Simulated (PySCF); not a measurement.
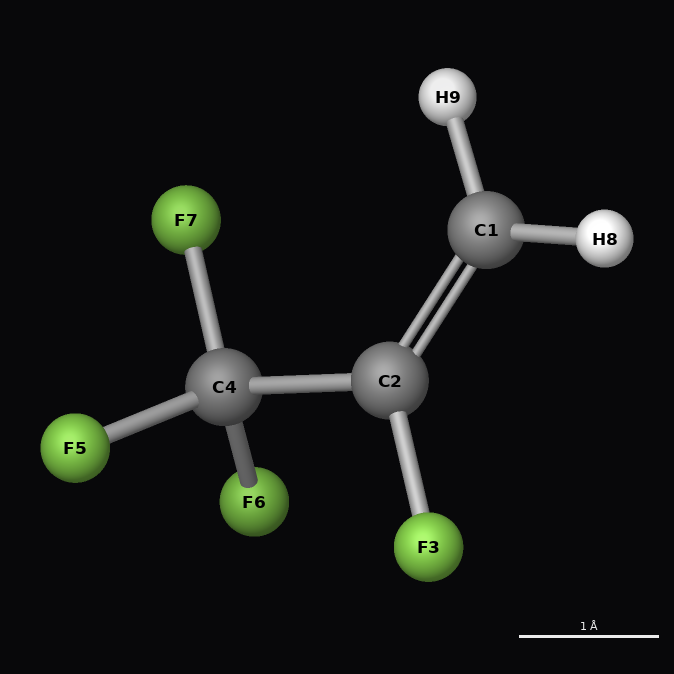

The view is orthographic, and the bar gives the scale. The geometry was computed by an optimisation with PBE0-D3(BJ)/def2-SVP. No frequency run is at hand to confirm it as a minimum.

Reconstruct the coordinates (Å) as seen: x to the right, y up, z towards the viewer, origin at the mean of the atomic positions.

```xyz
9
C3H2F4
C    1.03   0.79   0.62
C    0.33  -0.30   0.32
F    0.61  -1.50   0.81
C   -0.87  -0.35  -0.59
F   -1.94  -0.79   0.06
F   -0.65  -1.18  -1.61
F   -1.14   0.86  -1.08
H    1.88   0.72   1.30
H    0.75   1.75   0.19
```

The PBE0-D3(BJ)/def2-SVP geometry optimisation behind this (9 atoms in its input) took 42 s of wall time on one thread (processor not recorded).
